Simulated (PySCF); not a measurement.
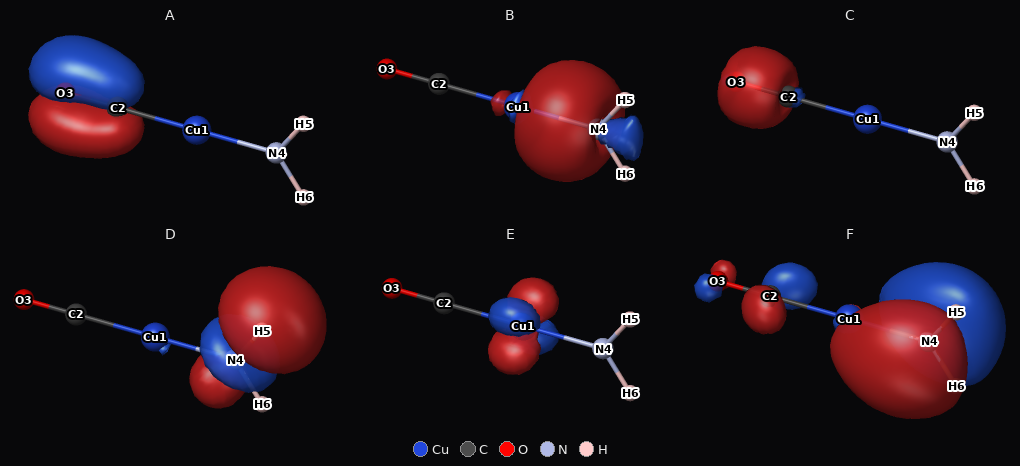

*Cu(CO)(NH2) (CH₂CuNO). Intrinsic bond orbitals (IBO), occupied and valence-virtual; each surface holds about 85 % of the orbital's density. Energies are diagonal elements of the Fock matrix.*

Method: PBE/def2-TZVP; geometry: GFN2-xTB; program: PySCF. This is a single-reference result, which may miss multireference character in this system. No frequency check shows the geometry to be a minimum. GFN2-xTB bond lengths at metals and heavier atoms can be off by up to 0.1 Å and shapes distorted, which carries into these values.

Cartesian coordinates (Å):

```
Cu1     -0.3186    0.0005    0.0000
C2       1.4177   -0.0004    0.0000
O3       2.5624   -0.0005    0.0000
N4      -2.0637   -0.0008    0.0000
H5      -2.6583   -0.8187    0.0000
H6      -2.6610    0.8151    0.0000
```

### Name the orbitals, with their atomic make-up and energies.

By panel:
- A: π bond O3–C2 (O3 70 %, C2 30 %; −11.8 eV)
- B: pair mostly on N4, shared in part with Cu1 (N4 84 %, Cu1 15 %; −12.0 eV)
- C: σ bond O3–C2 (O3 63 %, C2 37 %; −27.1 eV)
- D: σ* orbital H5–N4, mostly on H5 (H5 63 %, N4 37 %; 7.5 eV)
- E: d orbital on Cu1 (Cu1 100 %; −7.2 eV)
- F: lone pair on N4 (p-type) (N4 93 %, C2 5 %; −5.2 eV)

Cost: the PySCF run behind this (6 atoms in its input) needed 44 s of wall time on one thread of Intel Xeon at 2.5 GHz (Skylake/Cascade Lake). The host was shared, so the time is rough.
